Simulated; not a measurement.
# TiSi (model cell, started as CsCl type): a soft mode frozen in, part 2 of 2

Aim: this structure of TiSi (model cell, started as CsCl type) is to be tested for unstable modes, and one is followed downhill.

DFT PBEsol, scalar-relativistic, plane waves, PAW.

So far, highest frequency on the path or at a solved wavevector (cm⁻¹): step 2 (response at finite wavevector) 305. Also lowest frequency on the path (cm⁻¹): step 2 -194.

The structure was built from a prototype and need not be the compound's stable phase.

## 6. Relaxation from the frozen mode

Starting from the lowest point found, all atoms and the cell are let go, so that strain and other modes of the same symmetry can join in.

File input.yaml:

```yaml
crystal:
  lattice:
    - [-3.0785452698, 0.0, 0.0]
    - [0.0, -3.0785452698, -3.0785452698]
    - [0.0, -3.0785452698, 3.0785452698]
  atoms:
    - { symbol: Ti, position: [0.0, 0.0544270569, 0.0] }
    - { symbol: Ti, position: [0.0, 0.4455729431, 0.5] }
    - { symbol: Si, position: [0.5, -0.0735003549, 0.5] }
    - { symbol: Si, position: [0.5, 0.5735003549, 0.0] }
kpoints:
  mp_grid: { grid: [12, 8, 8] }
hamiltonian:
  xc: pbesol
scf:
  occupations: { method: methfessel_paxton, width: 0.15 }
output:
  forces: true
  stress: true
  eigenvalues: true
relax:
  adjacent_minimum: "off"
  f_tol: 0.002
  max_steps: 120
  cell: { stress_tol: 0.03 }
```

Started as:

```console
$ dft run input.yaml --threads 4 --pin off --max-ram 7168MiB --backend cpu --events-out ev --progress --plain --runs-dir out
```

Numbers of over 12 decimals in the logs are rounded to 6 here.

Output:

```text
[...]
Crystal: 4 atoms, lattice volume = 58.353 Å³
Basis set: ecut = 420 eV, 1139 PW (Γ), exchange–correlation on 48×60×60 points (8 copies of the dense FFT grid, shifted against one another)
Bands: 20, of which v1, the nominal top of the filled ones, is band 16 counted from 1 (15 counted from 0)
Symmetry: 8 space group operations
[...]
k-points: 175 of 768
[...]
SCF iter   1: F=—  HF=-6192.494330 eV  |F-HF|=—  |Δ(HF+E_count)|=         —  Δρ=6.55e-3  dr2=2.50e-2  ethr=1.77e-3  ⟨swp⟩=5.2  Hψ=16325  notcnv=0
[...]
SCF iter   6: F=-6192.486300 eV  HF=-6192.486300 eV  |F-HF|=5.90e-8  |Δ(HF+E_count)|=   2.22e-7  S|Δr|=    0.00e0  Δρ=1.01e-5  dr2=7.67e-8  ethr=3.13e-10  ⟨swp⟩=5.5  Hψ=15039  notcnv=0
SCF 1 converged in 6 iterations: F = -6192.486300 eV  dr2 = 7.67e-8
[...]
relax step   1: F+E_penalty+E_count = -6192.48630001 eV  Δ(F+E_penalty+E_count) = +0.000e0 eV  max|allowed force component| = 1.915e-1 eV/Å  Δτ_max = 0.0000 Å  P = -1.780 GPa  Ω = 58.353 Å³  (6 SCF iters, dr2 threshold 1.00e-7 eV, accepted)
Crystal: 4 atoms, lattice volume = 57.119 Å³
Basis set: ecut = 420 eV, 1111 PW (Γ), exchange–correlation on 48×60×60 points (8 copies of the dense FFT grid, shifted against one another)
[...]
SCF iter   6: F=-6192.539599 eV  HF=-6192.539599 eV  |F-HF|=1.24e-8  |Δ(HF+E_count)|=   2.04e-7  S|Δr|=    0.00e0  Δρ=8.14e-6  dr2=2.56e-8  ethr=1.25e-9  ⟨swp⟩=5.8  Hψ=15899  notcnv=0
SCF 2 converged in 6 iterations: F = -6192.539599 eV  dr2 = 2.56e-8
relax step   2: F+E_penalty+E_count = -6192.53959867 eV  Δ(F+E_penalty+E_count) = -5.330e-2 eV  max|allowed force component| = 1.499e-2 eV/Å  Δτ_max = 0.0308 Å  P = +1.061 GPa  Ω = 57.119 Å³  energy of the carried Pulay correction = +1.903e-4 eV  (6 SCF iters, dr2 threshold 4.00e-7 eV, accepted)
Crystal: 4 atoms, lattice volume = 55.299 Å³
Basis set: ecut = 420 eV, 1081 PW (Γ), exchange–correlation on 48×60×60 points (8 copies of the dense FFT grid, shifted against one another)
[...]
SCF iter   6: F=-6192.602177 eV  HF=-6192.602177 eV  |F-HF|=1.38e-8  |Δ(HF+E_count)|=   5.80e-7  S|Δr|=    0.00e0  Δρ=1.25e-5  dr2=5.75e-8  ethr=1.25e-9  ⟨swp⟩=7.0  Hψ=17465  notcnv=0
SCF 3 converged in 6 iterations: F = -6192.602177 eV  dr2 = 5.75e-8
relax step   3: F+E_penalty+E_count = -6192.60217688 eV  Δ(F+E_penalty+E_count) = -6.258e-2 eV  max|allowed force component| = 3.892e-1 eV/Å  Δτ_max = 0.0496 Å  P = +6.282 GPa  Ω = 55.299 Å³  energy of the carried Pulay correction = +4.783e-4 eV  (6 SCF iters, dr2 threshold 4.00e-7 eV, accepted)
[... from here on, the SCF cycles and remarks between the steps are left out ...]
relax step   4: F+E_penalty+E_count = -6192.67209128 eV  Δ(F+E_penalty+E_count) = -6.991e-2 eV  max|allowed force component| = 4.008e-1 eV/Å  Δτ_max = 0.0173 Å  P = +6.884 GPa  Ω = 55.018 Å³  energy of the carried Pulay correction = +5.236e-4 eV  (6 SCF iters, dr2 threshold 4.00e-7 eV, accepted)
relax step   5: F+E_penalty+E_count = -6192.83831394 eV  Δ(F+E_penalty+E_count) = -1.662e-1 eV  max|allowed force component| = 9.914e-2 eV/Å  Δτ_max = 0.0459 Å  P = +3.725 GPa  Ω = 55.595 Å³  energy of the carried Pulay correction = +4.308e-4 eV  (6 SCF iters, dr2 threshold 4.00e-7 eV, accepted)
relax step   6: F+E_penalty+E_count = -6192.85115379 eV  Δ(F+E_penalty+E_count) = -1.284e-2 eV  max|allowed force component| = 2.250e-1 eV/Å  Δτ_max = 0.0820 Å  P = +0.550 GPa  Ω = 56.927 Å³  energy of the carried Pulay correction = +2.202e-4 eV  (6 SCF iters, dr2 threshold 4.00e-7 eV, accepted)
relax step   7: F+E_penalty+E_count = -6192.85818315 eV  Δ(F+E_penalty+E_count) = -7.029e-3 eV  max|allowed force component| = 1.088e-1 eV/Å  Δτ_max = 0.0589 Å  P = -2.237 GPa  Ω = 57.673 Å³  energy of the carried Pulay correction = +1.043e-4 eV  (5 SCF iters, dr2 threshold 4.00e-7 eV, accepted)
relax step   8: F+E_penalty+E_count = -6192.87008435 eV  Δ(F+E_penalty+E_count) = -1.190e-2 eV  max|allowed force component| = 1.997e-2 eV/Å  Δτ_max = 0.0179 Å  P = +1.250 GPa  Ω = 56.285 Å³  energy of the carried Pulay correction = +3.210e-4 eV  (5 SCF iters, dr2 threshold 4.00e-7 eV, accepted)
relax step   9: F+E_penalty+E_count = -6192.87210614 eV  Δ(F+E_penalty+E_count) = -2.022e-3 eV  max|allowed force component| = 7.177e-3 eV/Å  Δτ_max = 0.0031 Å  P = -0.279 GPa  Ω = 56.902 Å³  energy of the carried Pulay correction = +2.240e-4 eV  (4 SCF iters, dr2 threshold 4.00e-7 eV, accepted)
relax step  10: F+E_penalty+E_count = -6192.87222797 eV  Δ(F+E_penalty+E_count) = -1.218e-4 eV  max|allowed force component| = 7.785e-4 eV/Å  Δτ_max = 0.0007 Å  P = +0.007 GPa  Ω = 56.791 Å³  energy of the carried Pulay correction = +2.415e-4 eV  (3 SCF iters, dr2 threshold 2.53e-7 eV, accepted)
relax step  11: F+E_penalty+E_count = -6192.87392771 eV  Δ(F+E_penalty+E_count) = -1.700e-3 eV  max|allowed force component| = 1.262e-3 eV/Å  Δτ_max = 0.0000 Å  P = +0.089 GPa  Ω = 56.791 Å³  stress off target by 1.33e-1 GPa  SCF on the basis re-selected at this cell (its energy is not comparable with the rows above)  (6 SCF iters)
relax step  12: F+E_penalty+E_count = -6192.87394519 eV  Δ(F+E_penalty+E_count) = -1.749e-5 eV  max|allowed force component| = 1.599e-4 eV/Å  Δτ_max = 0.0007 Å  P = +0.003 GPa  Ω = 56.828 Å³  energy of the carried Pulay correction = -6.467e-6 eV  (4 SCF iters, dr2 threshold 4.41e-8 eV, accepted)
[...]
SCF iter   5: F=-6192.873952 eV  HF=-6192.873952 eV  |F-HF|=6.37e-12  |Δ(HF+E_count)|=  1.09e-11  S|Δr|=    0.00e0  Δρ=1.51e-7  dr2=1.02e-11  ethr=1.00e-12  ⟨swp⟩=5.0  Hψ=14266  notcnv=0
SCF 13 converged in 5 iterations: F = -6192.873952 eV  dr2 = 1.02e-11
relax step  13: F+E_penalty+E_count = -6192.87395159 eV  Δ(F+E_penalty+E_count) = -6.398e-6 eV  max|allowed force component| = 1.464e-4 eV/Å  Δτ_max = 0.0000 Å  P = +0.003 GPa  Ω = 56.828 Å³  stress off target by 5.51e-3 GPa  SCF on the basis re-selected at this cell (its energy is not comparable with the rows above)  (5 SCF iters)
[...]
SCF converged after 5 iterations
[...]
Free energy (F): -6192.873952 eV
[...]
Internal energy: -6192.873462 eV  (E = F + TS)
E sigma→0 (E₀):  -6192.873829 eV
Entropy (-TS):   -0.000490 eV (-0.122 meV/atom)
Fermi energy:    13.752469 eV
[...]
--- Forces (eV/Å), atoms counted from 1 ---
  atom   1  Ti     0.00000000    -0.00013704    -0.00013704
  atom   2  Ti    -0.00000000     0.00013704     0.00013704
  atom   3  Si     0.00000000    -0.00014639    -0.00014639
  atom   4  Si    -0.00000000     0.00014639     0.00014639
  max |Σ_I F_I| component: 1.39e-17 eV/Å
--- Stress (GPa, compression-positive) ---
       -0.002081       0.000000       0.000000
        0.000000       0.005156       0.000353
        0.000000       0.000353       0.005156
  P = ⅓ Tr σ = 0.0027 GPa (0.027 kbar)
--- Band table (eV; the first three rows and the last of 175) ---
  k-point 0: bands = [... 12 lower, 11.6152, 12.1370, 12.3297, 13.6450, 13.9654, 15.6269, 15.9099, 15.9282]
  k-point 1: bands = [... 12 lower, 11.8081, 12.0636, 12.2505, 13.3332, 14.0285, 15.6488, 15.8919, 15.9376]
  k-point 2: bands = [... 12 lower, 11.6507, 11.6574, 12.5151, 12.9293, 14.2338, 15.5720, 15.8624, 15.9537]
  k-point 174: bands = [... 12 lower, 11.1362, 11.1362, 12.7586, 12.7586, 14.2759, 14.2759, 14.2949, 14.2949]
--- Relaxed structure (11 steps of the walk, 11 accepted, 2 SCFs on fresh bases) ---
  F+E_penalty+E_count = -6192.87395159 eV   max|allowed force component| = 1.464e-4 eV/Å   (the final SCF, on the basis selected at the relaxed cell)
  cell:  # Å, volume = 56.8278 Å³
    - [-2.657993, 0, 0]
    - [0, -3.271150, -3.271150]
    - [0, -3.267960, 3.267960]
  atoms:
    - { symbol: Ti, position: [0, 0.067412, 0.0] }
    - { symbol: Ti, position: [0, 0.432588, 0.500000] }
    - { symbol: Si, position: [0.500000, -0.075102, 0.5] }
    - { symbol: Si, position: [0.500000, 0.575102, 0.0] }
```

Elapsed: 35 s, on 4 threads of Arm Neoverse V2, shared host; peak memory 0.49 GiB; 2.2 min of CPU time.

Relaxation path:

```csv
step,energy less that of the first step (eV),largest force component (eV/Å),pressure (GPa),volume (Å³)
1,0.0000,0.1915,-1.78,58.35
2,-0.0533,0.0150,1.06,57.12
3,-0.1159,0.3892,6.28,55.30
4,-0.1858,0.4008,6.88,55.02
5,-0.3520,0.0991,3.72,55.59
6,-0.3649,0.2250,0.55,56.93
7,-0.3719,0.1088,-2.24,57.67
8,-0.3838,0.0200,1.25,56.29
9,-0.3858,0.0072,-0.28,56.90
10,-0.3859,0.0008,0.01,56.79
11*,-0.3876,0.0013,0.09,56.79
12,-0.3876,0.0002,0.00,56.83
13*,-0.3877,0.0001,0.00,56.83
```

Relaxation steps marked * repeat the geometry before them on a plane-wave basis chosen anew for their cell, so energy and pressure can jump there.

Forces are held to the 8 operations that the run works with; a distortion that breaks them can't arise in this run.

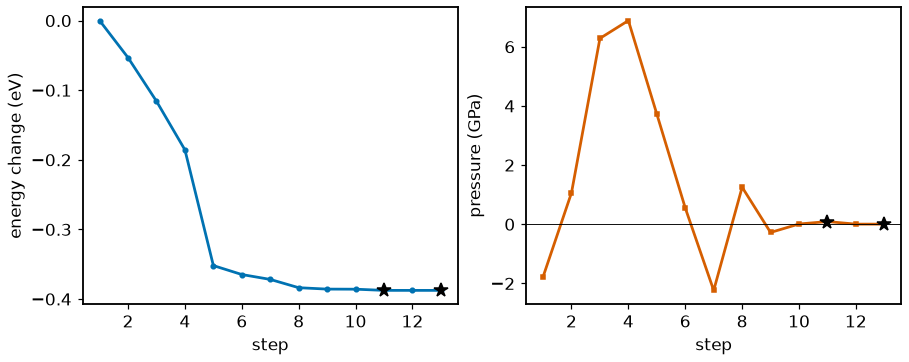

Energy and pressure along the relaxation. Stars mark steps on a basis chosen anew.

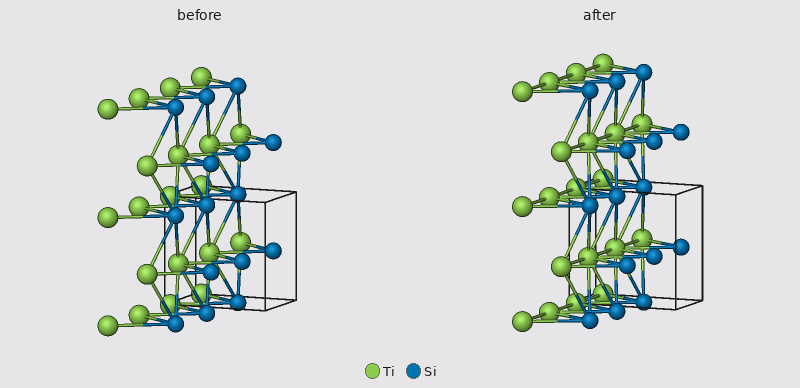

The structure before and after the relaxation, drawn at the same scale.

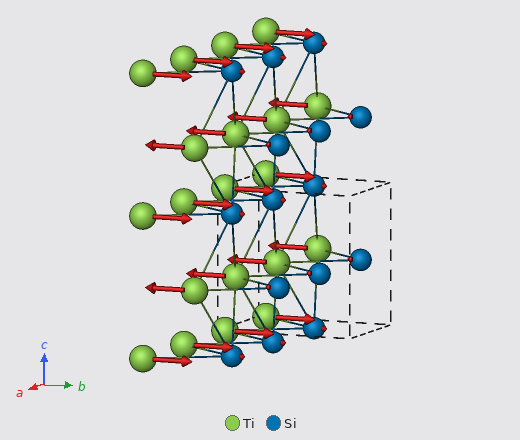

Displacements in the relaxation, exaggerated, measured against the changing cell; the longest in the cell stands for 0.06 Å. 3×1×2 cells are drawn. Some periodic images of atoms are drawn too.

```csv
cell as run,before,after,change
a (Å),3.079,2.658,-13.7 %
b (Å),4.354,4.626,+6.3 %
c (Å),4.354,4.622,+6.2 %
volume (Å³/atom),14.59,14.21,-2.6 %
```

The atoms that moved most (Å, as changes of fractional coordinates times the final cell):

```csv
atom,dx,dy,dz,length
Ti2,0.000,0.042,0.042,0.060
Ti1,0.000,-0.042,-0.042,0.060
Si4,0.000,-0.005,-0.005,0.007
Si3,0.000,0.005,0.005,0.007
```

The relaxed structure:

```xyz
4
Lattice="-2.6580 0.0000 0.0000 0.0000 -3.2712 -3.2712 0.0000 -3.2680 3.2680" Properties=species:S:1:pos:R:3 pbc="T T T"
Ti    0.0000   -0.2205   -0.2205
Ti    0.0000   -3.0490    0.2189
Si   -1.3290   -1.3883    1.8796
Si   -1.3290   -1.8812   -1.8812
```

Numbers from this step:

* pressure: 0.002744 GPa
* volume per atom: 14.21 Å³

The distorted start has space group Pmma; the relaxation ends in Pmma.

## 7. Modes of the new phase, k-mesh 12×8×8

A relaxed structure may still be a saddle point, so its zone-centre modes are computed. No field response is asked, since the mesh shows no gap.

input.yaml, the sections that differ from step 6:

```yaml
crystal:
  lattice:
    - [-2.6579933792, 0.0, 0.0]
    - [0.0, -3.2711502885, -3.2711502885]
    - [0.0, -3.2679601402, 3.2679601402]
  atoms:
    - { symbol: Ti, position: [0.0, 0.0674124459, 0.0] }
    - { symbol: Ti, position: [0.0, 0.4325875541, 0.5] }
    - { symbol: Si, position: [0.5, -0.0751018057, 0.5] }
    - { symbol: Si, position: [0.5, 0.5751018057, 0.0] }
output:
  eigenvalues: true
phonons:
  method: dfpt
# kpoints, hamiltonian, scf: as in step 6
# relax: removed
```

Output:

```text
zone centre: on kpoints.mp_grid the ground state, and the responses unless they are solved on pairs of k-points, stand on 238 of the mesh's 768 k-points, reduced under 2 symmetry operations, with k and −k counted as one. Each operation leaves every solved displacement unchanged or reverses it
[...]
Crystal: 4 atoms, lattice volume = 56.828 Å³
Basis set: ecut = 420 eV, 1105 PW (Γ), exchange–correlation on 36×64×64 points (8 copies of the dense FFT grid, shifted against one another)
Bands: 20, of which v1, the nominal top of the filled ones, is band 16 counted from 1 (15 counted from 0)
Symmetry: 8 space group operations
k-points: 238 of 768 (irreducible under 2 space group operations, time reversal used)
[...]
SCF iter   1: F=—  HF=-6192.879521 eV  |F-HF|=—  |Δ(HF+E_count)|=         —  Δρ=6.37e-3  dr2=1.82e-2  ethr=1.77e-3  ⟨swp⟩=5.2  Hψ=48560  notcnv=0
automatic band count: the SCF goes on with 24 bands, as 20 were too few: they end inside the smearing window of the response
[...]
SCF iter   2: F=—  HF=-6192.875728 eV  |F-HF|=—  |Δ(HF+E_count)|=   3.79e-3  S|Δr|=    0.00e0  Δρ=3.44e-3  dr2=6.80e-3  ethr=5.70e-5  ⟨swp⟩=1.0  Hψ=7628  notcnv=0
[...]
SCF iter   9: F=-6192.873952 eV  HF=-6192.873952 eV  |F-HF|=1.82e-12  |Δ(HF+E_count)|=  1.82e-12  S|Δr|=    0.00e0  Δρ=3.74e-8  dr2=5.53e-13  ethr=1.00e-12  ⟨swp⟩=8.3  Hψ=24218  notcnv=0
SCF 1 converged in 9 iterations: F = -6192.873952 eV  dr2 = 5.53e-13
[...]
DFPT response loops at Γ: preconditioner auto → Kerker (q_TF=auto, 2.479 Å⁻¹) (partly filled bands, converged f_vac=0.000); β = 1.00, the filter's whole step (`scf.mixing.beta` (0.50) is not read by the response loops under this deck's `scf.mixing.preconditioner`; to damp them name `kerker` or `kerker_dos`, under which they read `scf.mixing.beta`, and type it under 1.00, their step now; both keys bind the ground state too); Broyden in place of MSR1
SCF converged after 9 iterations
[...]
Free energy (F): -6192.873952 eV
[...]
Internal energy: -6192.873462 eV  (E = F + TS)
E sigma→0 (E₀):  -6192.873829 eV
Entropy (-TS):   -0.000490 eV (-0.122 meV/atom)
Fermi energy:    13.752470 eV
[...]
--- Band table (eV; the first three rows and the last of 238) ---
  k-point 0: bands = [... 12 lower, 11.6152, 12.1370, 12.3298, 13.6450, 13.9654, 15.6269, 15.9099, 15.9282, ... 4 higher]
  k-point 1: bands = [... 12 lower, 11.8081, 12.0636, 12.2505, 13.3332, 14.0285, 15.6488, 15.8919, 15.9376, ... 4 higher]
  k-point 2: bands = [... 12 lower, 11.6507, 11.6574, 12.5151, 12.9293, 14.2338, 15.5720, 15.8624, 15.9537, ... 4 higher]
  k-point 237: bands = [... 12 lower, 11.1362, 11.1362, 12.7586, 12.7586, 14.2759, 14.2759, 14.2949, 14.2949, ... 4 higher]
--- Phonons (Γ-DFPT): 4 representative perturbations + reference, on 238 of 768 k-points (Σ response iterations 12) ---
  k mesh reduced under 2 symmetry operations, with k and −k counted as one. Each operation leaves every solved displacement unchanged or reverses it
  ASR residual: 8.436e-6 → 0.000e0 eV/Å²; symmetrization residual: 1.212e-6 eV/Å²
  ASR residual per site (eV/Å²): 7.77e-6 7.77e-6 8.44e-6 8.44e-6
  Γ frequencies (cm⁻¹): -71.98 -57.25 0.00 0.00 0.00 94.95 207.74 232.34 263.70 324.75 347.28 356.71
  non-analytic LO–TO correction: not included (Born effective charges unavailable; polar crystals: no LO–TO splitting at Γ)
```

Wall time 31 s (4 threads); peak memory 1.3 GiB; 1.9 min of CPU time.

This step gave:

```yaml
sum_rule_residual_before_enforcement: 8.44e-6 eV/Å²
point_group: mmm
highest_optical_mode_at_the_zone_centre_no_lo_to_term: 356.7 cm⁻¹
lowest_optical_zone_centre_mode: -71.98 cm⁻¹
```

Patterns of degenerate modes are one choice out of their space. Modes at Γ, with each element's share of the kinetic energy (negative means imaginary):

```csv
mode,frequency (cm⁻¹),symmetry,Ti %,Si %
1,-72.0,B3g,99,1
2,-57.2,B2g,51,49
3,0.0,acoustic,63,37
4,0.0,acoustic,63,37
5,0.0,acoustic,63,37
6,95.0,Ag,76,24
7,207.7,B3g,1,99
8,232.3,B2u,37,63
9,263.7,B3u,37,63
10,324.8,B2g,49,51
11,347.3,Ag,24,76
12,356.7,B1u,37,63
```

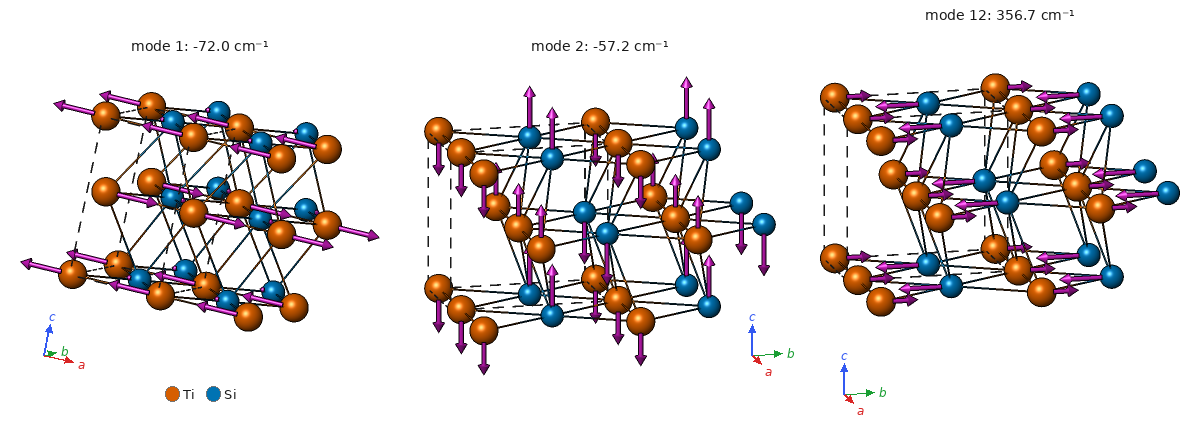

Displacement patterns of modes 1, 2 and 12 at Γ; arrows are exaggerated. 2×2×1 cells are drawn. Some periodic images of atoms are drawn too.

Before it was imposed, the acoustic sum rule was missed by 8.4e-6 eV/Å². Small misses are needed for a sound result but don't prove that mesh and cutoff are converged. The lowest optical mode is imaginary, 72.0i cm⁻¹, so the energy falls along it.

## 8. What came out

| Item | Value |
| --- | --- |
| unstable mode of the parent | q = (0, -0.5, -0.5), 191i cm⁻¹ |
| depth at the lowest point sampled | 74.5 meV/atom |
| largest atomic shift at that point | 0.32 Å |
| space group reached (within 0.01 Å) | Pmma |
| energy gained over the parent (first relaxation, on the mesh of the frozen mode) | 171 meV/atom |
| volume per atom, phase reached | 14.2 Å³ |
| lowest optical zone-centre mode, phase reached | -72.0 cm⁻¹ |
| highest optical mode at the zone centre (no LO-TO term), phase reached | 357 cm⁻¹ |

In words: Along this mode the structure falls into Pmma, 171 meV/atom below the parent. At the parent's cell the well is 74.47 meV/atom deep on the steps tried, with its lowest point at a shift of 0.32 Å. Relaxing atoms and cell changes the gain by +96.89 meV/atom against the lowest step (energies at zero smearing). The new phase still has an imaginary mode at the zone centre of its cell, so it is a saddle point on the way to a lower structure. Of the 4 patterns followed to their end from this parent, this one ends 98.8 meV/atom above the lowest, Cmmm. Each path keeps the symmetry of its pattern, so a lower phase may lie along a pattern not tried. With no gap, or one that is small against the smearing, the frequencies hang on the k mesh and the smearing, most of all near Kohn anomalies. The starting cell was built on a prototype and not taken from a measurement, so the phase need not exist.

[Logs are printed without paths, hosts, clocks, repeated set-up lines and the standing remarks that a program may print on its own settings, such as how far it seeks lower states.]

[Hosts, paths, dates, database ids (printed as entryN), source tags and the programs' standing remarks are cut or masked in the printed files.]
